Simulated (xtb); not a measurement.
**CH5OSSi (SMILES CO[SiH]S): GFN2-xTB**

Aim: the vertical ionisation energy of CH5OSSi at GFN2-xTB, from 2 runs. 

The calculation is run with xtb 6.7.1.

20 further runs of the same task are left out: 20 set aside as unsound or not needed.

**1. The molecule**

The species is CH5OSSi (9 atoms), meant as a doublet with charge 0. SMILES: `CO[SiH]S`. Geometry: relaxed at PBE0-D4/def2-TZVP. This is one conformer, not always the lowest.

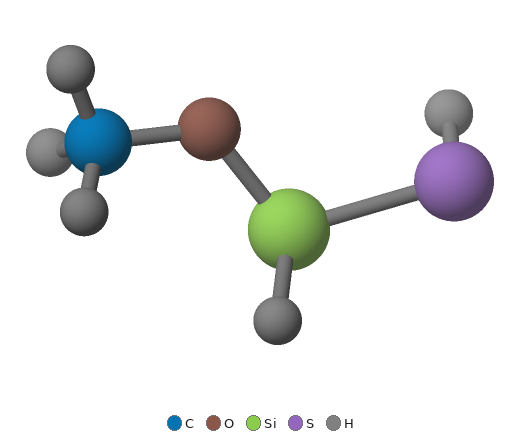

Viewed from a chosen angle; carbon blue, oxygen brown, silicon green, sulfur purple, hydrogen grey.

**2. Energy and gradient at GFN2-xTB**

mol.xyz

```xyz
9
CH5OSSi
C     -1.41270000     0.42830000     0.54230000
O     -0.00880000     0.34960000     0.41800000
Si     0.75220000    -0.37210000    -0.84860000
S      2.80640000    -0.68900000    -0.39710000
H     -1.64440000     0.69780000     1.57370000
H     -1.82570000     1.19460000    -0.12100000
H     -1.89320000    -0.53010000     0.31550000
H      0.18240000    -1.73950000    -1.06780000
H      3.13220000     0.61420000    -0.43210000
```

Command:

```sh
$ xtb --grad -u 1 --gfn 2 -- mol.xyz > run.log 2> xtb.err
```

Standard output:

```text
* xtb version 6.7.1
[...]
          :  # basis functions                  33          :
[...]
          :  # electrons                        25          :
[...]
          :  Hamiltonian                  GFN2-xTB          :
[...]
          :  net charge                          0          :
          :  unpaired electrons                  1          :
[...]
   *** convergence criteria satisfied after 13 iterations ***
[...]
         ::                     SUMMARY                     ::
         :::::::::::::::::::::::::::::::::::::::::::::::::::::
         :: total energy             -13.733676249256 Eh    ::
         :: gradient norm              0.028845320088 Eh/a0 ::
         :: HOMO-LUMO gap              3.068099743013 eV    ::
         ::.................................................::
         :: SCC energy               -13.826415334902 Eh    ::
         :: -> isotropic ES            0.033964377880 Eh    ::
         :: -> anisotropic ES         -0.001581311470 Eh    ::
         :: -> anisotropic XC         -0.000456631480 Eh    ::
         :: -> dispersion             -0.005220267268 Eh    ::
         :: repulsion energy           0.092739085646 Eh    ::
         :: add. restraining           0.000000000000 Eh    ::
         :: total charge              -0.000000000000 e     ::
         :::::::::::::::::::::::::::::::::::::::::::::::::::::
[...]
        13        1.0000           -0.3089485              -8.4069 (HOMO)
        14                         -0.1961979              -5.3388 (LUMO)
[...]
     #   Z          covCN         q      C6AA      α(0)
     1   6 C        3.698     0.040    20.069     6.407
     2   8 O        1.619    -0.350    19.927     6.025
     3  14 Si       2.629     0.474   176.334    29.156
     4  16 S        1.799    -0.389   158.185    21.169
     5   1 H        0.924     0.058     2.223     2.331
     6   1 H        0.924     0.036     2.500     2.473
     7   1 H        0.924     0.029     2.606     2.525
     8   1 H        0.907    -0.056     4.238     3.221
     9   1 H        0.922     0.159     1.334     1.806
[...]
molecular dipole:
                 x           y           z       tot (Debye)
 q only:       -0.976       0.471      -0.540
   full:       -1.275       0.512      -0.119       3.504
molecular quadrupole (traceless):
[...]
          | TOTAL ENERGY              -13.733676249256 Eh   |
          | GRADIENT NORM               0.028845320088 Eh/α |
          | HOMO-LUMO GAP               3.068099743013 eV   |
           -------------------------------------------------
[...]
```

Standard error:

```text
normal termination of xtb
```

It took 0.051 s on 1 thread of Intel Xeon Platinum 8259CL at 2.50GHz (Skylake/Cascade Lake), shared host.

**3. The singlet cation, same level**

coord

```
$coord angs
    -1.4127000     0.4283000     0.5423000  C
    -0.0088000     0.3496000     0.4180000  O
     0.7522000    -0.3721000    -0.8486000  Si
     2.8064000    -0.6890000    -0.3971000  S
    -1.6444000     0.6978000     1.5737000  H
    -1.8257000     1.1946000    -0.1210000  H
    -1.8932000    -0.5301000     0.3155000  H
     0.1824000    -1.7395000    -1.0678000  H
     3.1322000     0.6142000    -0.4321000  H
$end
```

Command:

```sh
$ xtb coord --grad -c 1 --json --gfn 2 --parallel 1 > coord.out 2> xtb.err
```

Standard output:

```text
* xtb version 6.7.1
[...]
          :  # basis functions                  33          :
[...]
          :  # electrons                        24          :
[...]
          :  Hamiltonian                  GFN2-xTB          :
[...]
          :  net charge                          1          :
          :  unpaired electrons                  0          :
[...]
   *** convergence criteria satisfied after 15 iterations ***
[...]
         ::                     SUMMARY                     ::
         :::::::::::::::::::::::::::::::::::::::::::::::::::::
         :: total energy             -13.313767481454 Eh    ::
         :: gradient norm              0.090963880804 Eh/a0 ::
         :: HOMO-LUMO gap              1.687503707218 eV    ::
         ::.................................................::
         :: SCC energy               -13.406506567101 Eh    ::
         :: -> isotropic ES            0.123474784159 Eh    ::
         :: -> anisotropic ES         -0.002470665090 Eh    ::
         :: -> anisotropic XC          0.001555987079 Eh    ::
         :: -> dispersion             -0.004422913536 Eh    ::
         :: repulsion energy           0.092739085646 Eh    ::
         :: add. restraining           0.000000000000 Eh    ::
         :: total charge               1.000000000000 e     ::
         :::::::::::::::::::::::::::::::::::::::::::::::::::::
[...]
        12        2.0000           -0.5923522             -16.1187 (HOMO)
        13                         -0.5303376             -14.4312 (LUMO)
[...]
     #   Z          covCN         q      C6AA      α(0)
     1   6 C        3.698    -0.007    20.862     6.533
     2   8 O        1.619    -0.215    17.600     5.662
     3  14 Si       2.629     0.624   169.845    28.615
     4  16 S        1.799    -0.037   142.557    20.096
     5   1 H        0.924     0.125     1.571     1.960
     6   1 H        0.924     0.095     1.828     2.114
     7   1 H        0.924     0.081     1.966     2.192
     8   1 H        0.907     0.100     1.784     2.089
     9   1 H        0.922     0.232     0.951     1.525
[...]
molecular dipole:
                 x           y           z       tot (Debye)
 q only:        1.111      -0.300      -1.142
   full:        0.810      -0.041      -1.592       4.541
molecular quadrupole (traceless):
[...]
          | TOTAL ENERGY              -13.313767481454 Eh   |
          | GRADIENT NORM               0.090963880804 Eh/α |
          | HOMO-LUMO GAP               1.687503707218 eV   |
           -------------------------------------------------
[...]
```

Standard error:

```text
normal termination of xtb
```

Wall time 0.056 s (1 thread of Intel Xeon Platinum 8259CL at 2.50GHz (Skylake/Cascade Lake), shared host).

**4. What came out**

Level: GFN2-xTB.

```
                                          quantity          value
                     doublet CH5OSSi: total energy   -13.73368 Eh
                    doublet CH5OSSi: dipole moment         3.50 D
      doublet CH5OSSi: HOMO energy (partly filled)       -8.41 eV
                      doublet CH5OSSi: LUMO energy       -5.34 eV
                doublet CH5OSSi: dispersion energy  -13.71 kJ/mol
         doublet CH5OSSi: largest force on an atom     0.916 eV/Å
   doublet CH5OSSi: mean polarisability (D4 model)     75.1 bohr³
                      singlet cation: total energy   -13.31377 Eh
                       singlet cation: HOMO energy      -16.12 eV
                       singlet cation: LUMO energy      -14.43 eV
                     singlet cation: HOMO–LUMO gap        1.69 eV
                 singlet cation: dispersion energy  -11.61 kJ/mol
          singlet cation: largest force on an atom     3.378 eV/Å
    singlet cation: mean polarisability (D4 model)     70.8 bohr³
vertical ionisation energy (to the singlet cation)      11.426 eV
```

What this shows: Removing an electron at fixed nuclei costs 11.43 eV (1102 kJ/mol). The largest force (doublet CH5OSSi) is 0.92 eV/Å: the shape isn't a stationary point for this species at this level. Only the singlet of the ionised species was computed; a triplet could lie lower. xTB total energies overstate such differences by several eV unless an empirical shift is taken off; none is applied here. Mulliken charges (doublet CH5OSSi) run from -0.39 on S4 to +0.47 on Si3.
